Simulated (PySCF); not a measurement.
**Saddle-point search of CH$_{4}$O$_{2}$Si**

CH$_{4}$O$_{2}$Si, SMILES O=CO[SiH3], computed with PBE0-D3(BJ)/def2-SVP saddle search from the GFN2-xTB point and Hessian, gas phase (PySCF 2.14.0).

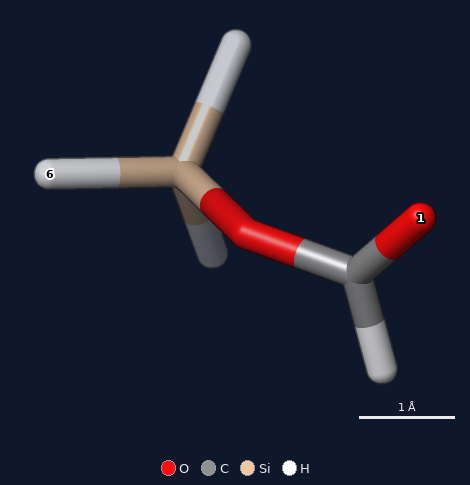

Fig. 1: The structure as given in the input (stick view, seen at a tilt; atoms are numbered from 1 in the order of the input). Bond lengths as drawn: C–H 1.11 Å, C–O 1.19 to 1.31 Å, H–Si 1.45 to 1.46 Å and O–Si 1.64 Å.

**Summary**

| quantity | value |
| --- | --- |
| outcome | converged |
| total energy | −479.908953 hartree |
| hardware | 1 CPU thread, shared host |
| wall time | 31 s |
| peak memory | 0.42 GiB |

**Input file**
```
{"job": {"xc": "PBE0", "basis": "def2-SVP", "kind": "refine"}, "charge": 0, "multiplicity": 1}
O      1.972403     0.759719     1.289835
C      1.505843     0.193537     0.354116
O      0.330620    -0.395281     0.336700
Si    -1.187488    -0.182737    -0.237423
H      2.047117     0.068645    -0.607119
H     -1.775682    -1.462018     0.120518
H     -1.778664     0.975154     0.425490
H     -1.114149     0.042982    -1.682118
```

The first line tells a small driver script what to run in PySCF; the rest is the geometry in Å.

Launch command:
```bash
OMP_NUM_THREADS=1 python <driver script> task.json out
```

**Log**
```
step      E/eV     max force
  0    -13058.87553   0.9600
  1    -13058.96751   0.4423
  2    -13058.98625   0.3261
  3    -13058.98685   0.0524
  4    -13058.98766   0.0553
  5    -13058.98749   0.1752
  6    -13058.98775   0.0349
  7    -13058.98776   0.0182
  8    -13058.98776   0.0142
```

**Trajectory as extended XYZ (Å, eV, eV/Å), 9 frames, from step=0 to step=8**
```
8
Properties=species:S:1:pos:R:3:forces:R:3 step=0 energy=-13058.87553
O     1.9724    0.7597    1.2898    0.0600   0.1330   0.2800
C     1.5058    0.1935    0.3541    0.7680   0.2920  -0.1920
O     0.3306   -0.3953    0.3367    0.5970  -0.4450   0.6060
Si   -1.1875   -0.1827   -0.2374   -0.3170  -0.0260  -0.1660
H     2.0471    0.0686   -0.6071    0.1070   0.0080  -0.1780
H    -1.7757   -1.4620    0.1205   -0.6600  -0.4380   0.0070
H    -1.7787    0.9752    0.4255   -0.4190   0.4150   0.2290
H    -1.1141    0.0430   -1.6821   -0.1350   0.0610  -0.5860
8
Properties=species:S:1:pos:R:3:forces:R:3 step=1 energy=-13058.96751
O     1.9643    0.8132    1.2775   -0.0160   0.0010   0.0140
C     1.5334    0.2019    0.3509    0.3490   0.2090   0.0330
O     0.3655   -0.4313    0.3421    0.2180  -0.2640   0.2800
Si   -1.1759   -0.1963   -0.2265   -0.1600  -0.0470  -0.0720
H     2.0882    0.0614   -0.6021    0.0670   0.0050  -0.0920
H    -1.8703   -1.4549    0.0890   -0.2280  -0.1670   0.0040
H    -1.7855    0.9611    0.4531   -0.1730   0.2200   0.1180
H    -1.1197    0.0449   -1.6838   -0.0560   0.0430  -0.2850
8
Properties=species:S:1:pos:R:3:forces:R:3 step=2 energy=-13058.98625
O     1.9610    0.8580    1.2457   -0.1220  -0.1530  -0.1030
C     1.5231    0.2056    0.3505   -0.0240   0.0200   0.0880
O     0.3782   -0.5036    0.4100    0.2770   0.1620   0.0580
Si   -1.1532   -0.2122   -0.2157   -0.1270  -0.1340   0.0380
H     2.0398    0.0841   -0.6291   -0.0120  -0.0130  -0.0220
H    -1.9339   -1.4516    0.0512    0.0320   0.0820  -0.0260
H    -1.7519    0.9648    0.4665   -0.0460   0.0410   0.0200
H    -1.0630    0.0548   -1.6792    0.0220  -0.0030  -0.0520
8
Properties=species:S:1:pos:R:3:forces:R:3 step=3 energy=-13058.98685
O     1.9473    0.8086    1.2982    0.0090   0.0230   0.0010
C     1.5459    0.2082    0.3531   -0.0270  -0.0280   0.0020
O     0.3941   -0.4806    0.3306    0.0410   0.0200  -0.0010
Si   -1.1674   -0.2083   -0.2256   -0.0200  -0.0380  -0.0300
H     2.1081    0.1158   -0.6051   -0.0250   0.0000   0.0070
H    -1.9243   -1.4431    0.1021   -0.0030   0.0160  -0.0060
H    -1.7577    0.9811    0.4482    0.0130   0.0090   0.0210
H    -1.1459    0.0184   -1.7014    0.0120  -0.0010   0.0050
8
Properties=species:S:1:pos:R:3:forces:R:3 step=4 energy=-13058.98766
O     1.9415    0.8437    1.2709   -0.0230  -0.0260  -0.0430
C     1.5381    0.2070    0.3497    0.0350   0.0270   0.0310
O     0.3903   -0.4865    0.3533   -0.0090  -0.0170   0.0290
Si   -1.1649   -0.2101   -0.2205    0.0070   0.0080  -0.0010
H     2.0945    0.0834   -0.6079    0.0090   0.0090  -0.0020
H    -1.9290   -1.4467    0.0767   -0.0050  -0.0060  -0.0010
H    -1.7577    0.9697    0.4687   -0.0060   0.0010  -0.0030
H    -1.1129    0.0395   -1.6910   -0.0090   0.0040  -0.0100
8
Properties=species:S:1:pos:R:3:forces:R:3 step=5 energy=-13058.98749
O     1.9356    0.8716    1.2501   -0.0630  -0.0950  -0.1330
C     1.5365    0.2049    0.3471    0.0500   0.0570   0.1010
O     0.3891   -0.4925    0.3690    0.0260   0.0380   0.0010
Si   -1.1617   -0.2084   -0.2158   -0.0230  -0.0070  -0.0120
H     2.0961    0.0527   -0.6055   -0.0060   0.0140   0.0270
H    -1.9256   -1.4507    0.0590   -0.0030  -0.0010   0.0000
H    -1.7674    0.9612    0.4796    0.0080   0.0000   0.0060
H    -1.1025    0.0612   -1.6837    0.0110  -0.0050   0.0100
8
Properties=species:S:1:pos:R:3:forces:R:3 step=6 energy=-13058.98775
O     1.9318    0.8749    1.2478   -0.0160  -0.0110  -0.0290
C     1.5379    0.2056    0.3461    0.0270   0.0020   0.0140
O     0.3889   -0.4870    0.3617   -0.0060  -0.0120   0.0070
Si   -1.1651   -0.2083   -0.2161    0.0110   0.0090   0.0010
H     2.1050    0.0459   -0.6004   -0.0020   0.0100   0.0140
H    -1.9273   -1.4517    0.0583    0.0020  -0.0020   0.0020
H    -1.7679    0.9590    0.4857   -0.0040   0.0000  -0.0060
H    -1.1034    0.0615   -1.6830   -0.0110   0.0030  -0.0030
8
Properties=species:S:1:pos:R:3:forces:R:3 step=7 energy=-13058.98776
O     1.9343    0.8735    1.2467    0.0040   0.0110   0.0140
C     1.5378    0.2046    0.3467   -0.0100  -0.0070  -0.0030
O     0.3887   -0.4886    0.3670    0.0010   0.0020  -0.0050
Si   -1.1634   -0.2081   -0.2158   -0.0060  -0.0020  -0.0010
H     2.1007    0.0482   -0.6020    0.0060  -0.0030  -0.0080
H    -1.9257   -1.4518    0.0579    0.0000   0.0000   0.0000
H    -1.7697    0.9594    0.4824    0.0020   0.0010   0.0020
H    -1.1028    0.0628   -1.6828    0.0030  -0.0020   0.0000
8
Properties=species:S:1:pos:R:3:forces:R:3 step=8 energy=-13058.98776
O     1.9359    0.8684    1.2505    0.0040   0.0080   0.0110
C     1.5372    0.2051    0.3472   -0.0010  -0.0040  -0.0120
O     0.3886   -0.4888    0.3664   -0.0030  -0.0030   0.0000
Si   -1.1636   -0.2088   -0.2164    0.0050   0.0000   0.0000
H     2.0977    0.0555   -0.6045   -0.0010  -0.0010   0.0020
H    -1.9274   -1.4509    0.0603    0.0000   0.0000   0.0000
H    -1.7665    0.9613    0.4805   -0.0020   0.0000  -0.0010
H    -1.1018    0.0582   -1.6840   -0.0020   0.0000  -0.0010
```

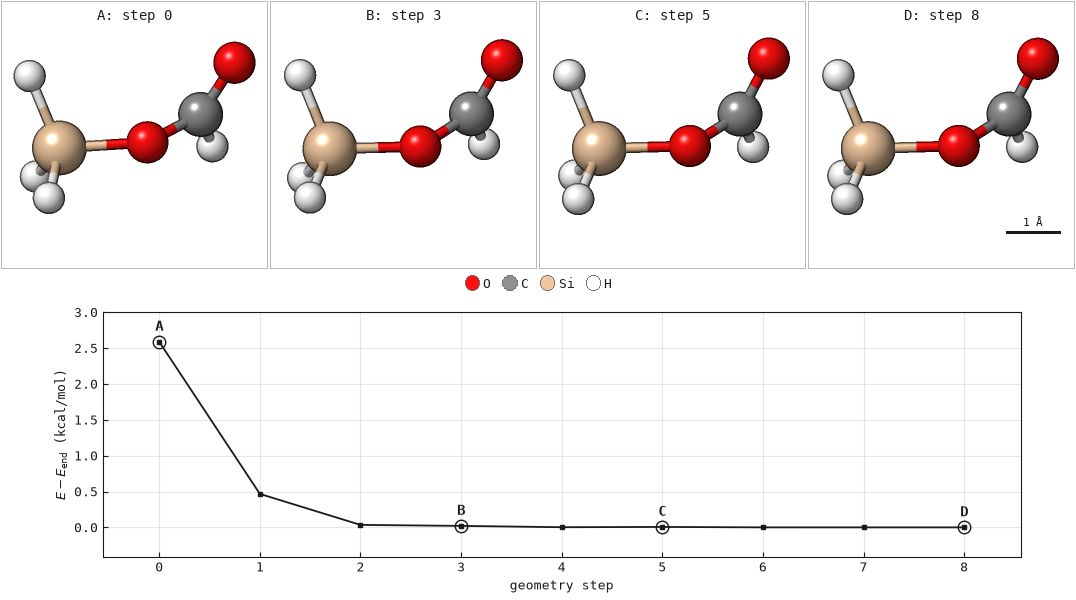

Fig. 2: Frames of the saddle-point search (ball-and-stick view, seen at a tilt) above the curves, on which the letters mark them (steps are counted from 0).

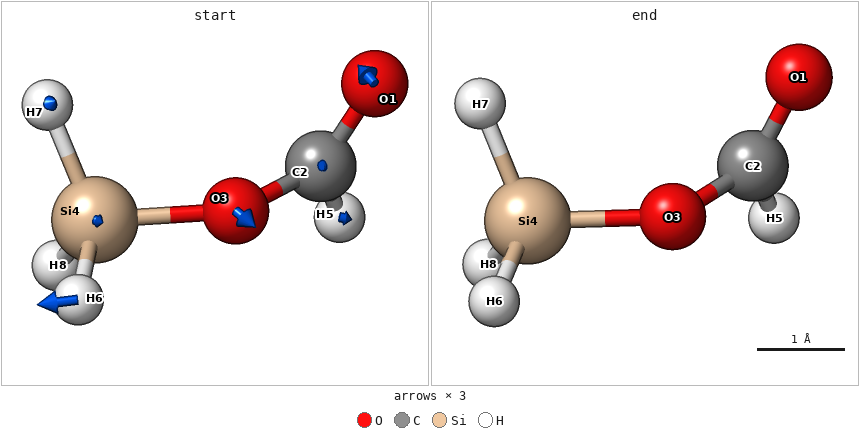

Fig. 3: Before (left) and after (right) the saddle-point search, at one scale (ball-and-stick view, seen at a tilt). The blue arrows give the displacements, magnified 3 times. The energy falls by 2.59 kcal/mol in 8 geometry steps. Largest force component: 0.77 eV/Å at the start, 0.012 eV/Å at the end. The largest move after the best rigid fit is that of H6, 0.16 Å. By element the largest moves are H 0.16 Å, O 0.12 Å, Si 0.04 Å, C 0.03 Å. Distances before and after: O3–Si4 1.637 → 1.681 Å, Si4–H6 1.453 → 1.484 Å, Si4–H7 1.459 → 1.489 Å, C2–O3 1.315 → 1.342 Å. Among the angles that change: C2–O3–Si4 140.9° → 134.3°, O3–Si4–H6 100.1° → 105.7°, H6–Si4–H7 115.0° → 111.2°. (Atoms are counted from 1 in the order of the input.)

Hardware used: one thread of Intel Xeon Platinum 8259CL. The machine was shared with other jobs.
